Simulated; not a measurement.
# RbOs: from a guess to a relaxed structure, part 2 of 2

The task: take a trial cell of RbOs to zero force and stress.

DFT PBE, scalar-relativistic, plane waves, PAW. The steps go on from the part before.

## 4. Spin check on a coarse mesh

input.yaml reads:

```yaml
crystal:
  lattice:
    - [2.8697610015, 0.0, 0.0]
    - [-1.4348805008, 2.4852859301, 0.0]
    - [0.0, 0.0, 6.0057877779]
  atoms:
    - { symbol: Rb, position: [0.3333333333, 0.6666666667, 0.5] }
    - { symbol: Os, position: [0.0, 0.0, 0.0], spin: 1.0 }
basis:
  ecutwfc: 420
kpoints:
  mp_grid: { grid: [6, 6, 4] }
hamiltonian:
  xc: pbe
scf:
  occupations: { method: gaussian, width: 0.1 }
  lower_state_search: "off"
output:
  forces: true
  stress: true
  eigenvalues: true
  populations: true
magnetization:
  spin_polarized: true
```

Launch:

```sh
dft run input.yaml --threads 1 --pin off --max-ram 2048MiB --backend cpu --events-out ev --progress --plain --runs-dir out
```

Log (excerpt; [...] marks lines left out):

```text
[...]
SCF converged after 16 iterations
Magnetization: -0.0000 μB (12.5000 up, 12.5000 down)
Absolute magnetization: 0.0000 μB (∫|ρ↑−ρ↓|, with the PAW one-centre terms)
Spin contamination: 0.0000 ħ² per cell (⟨S²⟩ above its minimum at these occupations)
Per-site moments (μB) at R_I (Å): [(2.248749221959656e-7, 1.1837764131214), (-3.989590814108815e-6, 1.1837764131214)]
Free energy (F): -14648.537491 eV
[...]
E sigma→0 (E₀):  -14648.535136 eV
Entropy (-TS):   -0.004709 eV (-2.355 meV/atom)
Fermi energy:    14.570848 eV
[...]
--- Forces (eV/Å), atoms counted from 1 ---
  atom   1  Rb    -0.00000000    -0.00000000    -0.00000000
  atom   2  Os    -0.00000000    -0.00000000    -0.00000000
[...]
--- Stress (GPa, compression-positive) ---
       -0.020823       0.000000      -0.000000
        0.000000      -0.020823      -0.000000
       -0.000000      -0.000000      -0.064495
  P = ⅓ Tr σ = -0.0354 GPa (-0.354 kbar)
--- Band table (eV; the first three rows and the last of 42) ---
  k-point 0 ↑: bands = ["-71.1031", "-30.4440", "-30.2595", "-30.2595", "-15.7409", "0.5771", "3.5318", "3.5318", "7.8564", "11.8275", "13.2853", "13.2853", "15.4662", "15.4662", "16.1076", "16.7291", "20.3791"]
[...]
--- Löwdin populations: 2 sites ---
  site symbol       q [e]    m [muB]
     0     Rb      8.3154     0.0000
     1     Os     16.2749    -0.0000
  spilling = 0.016387 (of n_electrons = 25.000000)
```

Run time: 12 s. Hardware: 1 thread of Arm Neoverse N1, shared host; peak memory 0.34 GiB.

By site:

| atom | Löwdin electrons |
| --- | --- |
| Rb1 | 8.32 |
| Os2 | 16.28 |

The Löwdin counts miss 0.41 of the 25 electrons, which the atomic orbitals do not span, so they are no charges.

The same cell is solved with trial moments on Os. The largest site moment that stays is 0.00 μB and the cell's total 0.00 μB. The workflow keeps spin only above 0.25 μB on a site, so the next run goes without spin.

## 5. Relaxation on the finer mesh

The end of the coarse run is made exact in the group found at a tolerance of 0.06 Å and reduced to its primitive cell.

input.yaml reads:

```yaml
crystal:
  lattice:
    - [2.8697610015, 0.0, 0.0]
    - [-1.4348805008, 2.4852859301, 0.0]
    - [0.0, 0.0, 6.0057877779]
  atoms:
    - { symbol: Rb, position: [0.3333333333, 0.6666666667, 0.5] }
    - { symbol: Os, position: [0.0, 0.0, 0.0] }
basis:
  ecutwfc: 420
kpoints:
  mp_grid: { grid: [24, 24, 10] }
hamiltonian:
  xc: pbe
scf:
  occupations: { method: gaussian, width: 0.1 }
output:
  forces: true
  stress: true
  eigenvalues: true
  write_density: true
  write_potential: true
  elf: true
  volumetric_format: npy
relax:
  adjacent_minimum: "off"
  f_tol: 0.01
  max_steps: 80
  cell: { stress_tol: 0.05 }
```

Launch:

```sh
dft run input.yaml --threads 1 --pin off --max-ram 2048MiB --backend cpu --events-out ev --progress --plain --runs-dir out
```

Log (excerpt; [...] marks lines left out):

```text
Warning: RAYON_NUM_THREADS=1 ignored (pool sized by the plan → 1); use --threads N
[...]
[... 4 set-up lines as earlier in the session ...]
[...]
Crystal: 2 atoms, lattice volume = 42.834 Å³
Basis set: ecut = 420 eV, 813 PW (Γ), exchange–correlation on 40×40×90 points (8 copies of the dense FFT grid, shifted against one another)
Bands: 17, of which v1, the nominal top of the filled ones, is band 13 counted from 1 (12 counted from 0)
[... 1 set-up line as earlier in the session ...]
Space group: P-6m2 (ITA 187), of the structure as read, at distance tolerance 3.5e-5 Å
k-points: 366 of 5760 (time reversal used)
[...]
        0.017193       0.000000      -0.000000
        0.000000       0.017193      -0.000000
        0.000000      -0.000000       0.032409
  P = ⅓ Tr σ = 0.0223 GPa (0.223 kbar)
--- Band table (eV; the first three rows and the last of 366) ---
  k-point 0: bands = ["-71.1758", "-30.4456", "-30.3794", "-30.3794", "-15.7308", "0.5789", "3.5095", "3.5095", "7.7350", "11.7960", "13.1301", "13.1301", "15.3961", "15.3961", "16.0532", "16.7020", "20.3659"]
[...]
--- Relaxed structure (3 steps of the walk, 2 accepted, 1 SCFs on fresh bases) ---
  F+E_penalty+E_count = -14648.44456542 eV   max|allowed force component| = 4.626e-18 eV/Å   (the final SCF, on the basis selected at the relaxed cell)
  cell:  # Å, volume = 42.9836 Å³
    - [2.8738796813878977, 2.890909061953136e-11, 1.0932737719093569e-30]
    - [-1.4369398407189846, 2.4888528114873933, 9.402282752340256e-20]
    - [2.4242712031217695e-33, 2.2720973130261796e-19, 6.009447413534483]
  atoms:
    - { symbol: Rb, position: [0.33333333333333326, 0.6666666666666665, 0.5] }
    - { symbol: Os, position: [-3.5475676176476084e-55, -3.7007434155248937e-17, 8.351015302212591e-36] }
```

Run time: 4 min. Hardware: 1 thread of Arm Neoverse N1, shared host; peak memory 0.62 GiB.

Step by step:

| step | energy from step 1 (eV/cell) | largest force component (eV/Å) | pressure (GPa) | volume (Å³) |
| --- | --- | --- | --- | --- |
| 1 | 0.0000 | 0.0000 | 0.37 | 42.83 |
| 2 | 0.0002 | 0.0000 | -0.45 | 43.21 |
| 3 | -0.0002 | 0.0000 | 0.02 | 42.98 |
| 4 | -0.0002 | 0.0000 | 0.02 | 42.98 |

Step 1 is the start. Step 4 repeats the geometry before it on a plane-wave basis chosen anew for that cell, so its energy need not be comparable with the rows above. Step 2 was tried and not accepted.

|  | before | after | change |
| --- | --- | --- | --- |
| a (Å) | 2.870 | 2.874 | +0.1 % |
| b (Å) | 2.870 | 2.874 | +0.1 % |
| c (Å) | 6.006 | 6.009 | +0.1 % |
| volume (Å³/atom) | 21.42 | 21.49 | +0.3 % |
| shortest distance (Å) | 2.870 | 2.874 | +0.1 % |
| space group (0.01 Å) | P-6m2 | P-6m2 | same |

The run keeps the 12 symmetry operations of the start, so it could not have lowered the symmetry.

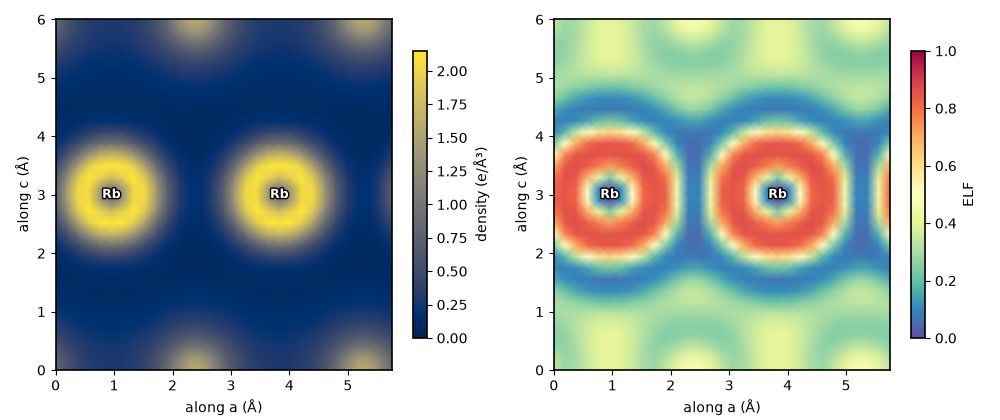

Density (left) and ELF (right) in a lattice plane of the grid's cell (edges 2.87 and 6.01 Å, at 0.667 of the third edge), which holds Rb. Only atoms in the plane are labelled. Both are smooth fields of the valence electrons: close to the nuclei they are not physical.

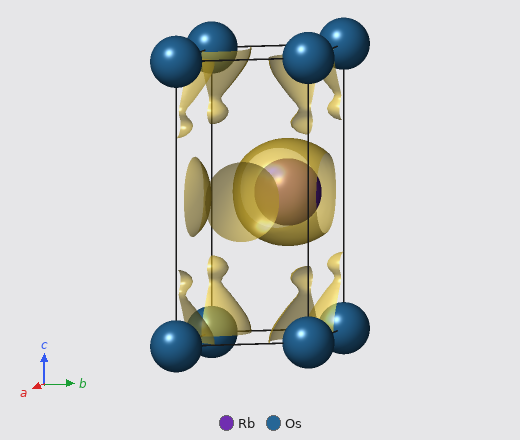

Surface of ELF = 0.47, drawn in one cell.

Outside the cores ELF peaks at 0.53 beside Os, off the lines to its neighbours, 1.4 Å from Os.

## 6. Changed: ecutwfc 600 eV, xc_grid 1

input.yaml reads:

```yaml
crystal:
  lattice:
    - [2.8738796814, 0.0, 0.0]
    - [-1.4369398407, 2.4888528115, 0.0]
    - [0.0, 0.0, 6.0094474135]
  atoms:
    - { symbol: Rb, position: [0.3333333333, 0.6666666667, 0.5] }
    - { symbol: Os, position: [0.0, 0.0, 0.0] }
basis:
  ecutwfc: "600 eV"
  xc_grid: 1
kpoints:
  mp_grid: { grid: [24, 24, 10] }
hamiltonian:
  xc: pbe
scf:
  occupations: { method: gaussian, width: 0.1 }
output:
  forces: true
  eigenvalues: true
  stress: true
```

Launch:

```sh
dft run input.yaml --threads 1 --pin off --max-ram 2048MiB --backend cpu --events-out ev --progress --plain --runs-dir out
```

Log (excerpt; [...] marks lines left out):

```text
Warning: RAYON_NUM_THREADS=1 ignored (pool sized by the plan → 1); use --threads N
[...]
[... 4 set-up lines as earlier in the session ...]
[...]
Crystal: 2 atoms, lattice volume = 42.984 Å³
Basis set: ecut = 600 eV, 1429 PW (Γ)
Bands: 17, of which v1, the nominal top of the filled ones, is band 13 counted from 1 (12 counted from 0)
[... 2 set-up lines as earlier in the session ...]
k-points: 366 of 5760 (time reversal used)
[...]
SCF iter   1: F=—  HF=-14648.456027 eV  |F-HF|=—  |Δ(HF+E_count)|=         —  Δρ=9.46e-3  dr2=4.33e-2  ethr=1.77e-3  ⟨swp⟩=6.1  Hψ=35690  notcnv=0
[...]
SCF iter   6: F=-14648.446897 eV  HF=-14648.446897 eV  |F-HF|=1.20e-8  |Δ(HF+E_count)|=   1.49e-6  Δρ=1.47e-5  dr2=5.62e-8  ethr=4.00e-10  ⟨swp⟩=5.1  Hψ=34197  notcnv=0
[...]
SCF converged after 6 iterations
Free energy (F): -14648.446897 eV
[...]
E sigma→0 (E₀):  -14648.441424 eV
Entropy (-TS):   -0.010945 eV (-5.472 meV/atom)
Fermi energy:    14.487706 eV
[...]
--- Forces (eV/Å), atoms counted from 1 ---
  atom   1  Rb    -0.00000000    -0.00000000     0.00000000
  atom   2  Os    -0.00000000    -0.00000000     0.00000000
[...]
--- Stress (GPa, compression-positive) ---
        0.012071      -0.000000      -0.000000
        0.000000       0.012071       0.000000
       -0.000000       0.000000       0.030352
  P = ⅓ Tr σ = 0.0182 GPa (0.182 kbar)
--- Band table (eV; the first three rows and the last of 366) ---
  k-point 0: bands = ["-71.1797", "-30.4471", "-30.3808", "-30.3808", "-15.7306", "0.5789", "3.5098", "3.5098", "7.7344", "11.7958", "13.1300", "13.1300", "15.3961", "15.3961", "16.0528", "16.7022", "20.3661"]
[...]
```

Wall time 62 s (1 thread of Arm Neoverse N1, shared host); peak memory 0.73 GiB.

| run | ending | energy change | pressure (GPa) | gap (eV) | force (eV/Å) | cycles | time |
| --- | --- | --- | --- | --- | --- | --- | --- |
| step 5 | converged | 0 | 0.0 | 0.00 | 0.00 | - | 4 min |
| variant | converged | -1.2 meV/atom | 0.0 | 0.00 | 0.00 | 6 | 62 s |

Changing the cutoff and numerical grids moves the energy by -1.2 meV/atom.

## 7. Outcome

This closing draws on all 2 parts. Changes of volume or cell count from the first structure of part 1.

```
                              quantity                                                                       value
symmetry at the end (tolerance 0.05 Å)                                                 space group P-6m2 (No. 187)
                     conventional cell  a = 2.874 Å, b = 2.874 Å, c = 6.009 Å, α = 90.00°, β = 90.00°, γ = 120.00°
                                volume                                                               21.49 Å³/atom
              energy over the elements                                                               +1.73 eV/atom
                       gap on the mesh                                                                none (metal)
```

**Reading.** The space group P-6m2 (No. 187) is kept, and the volume per atom shrinks by 58.1 % from the first guess. With a positive formation energy it can't be a ground state. No finished test with a distortion of lower symmetry is shown, so the end may be a saddle point. The runs treat Os without spin-orbit coupling. Other magnetic orders were not searched.
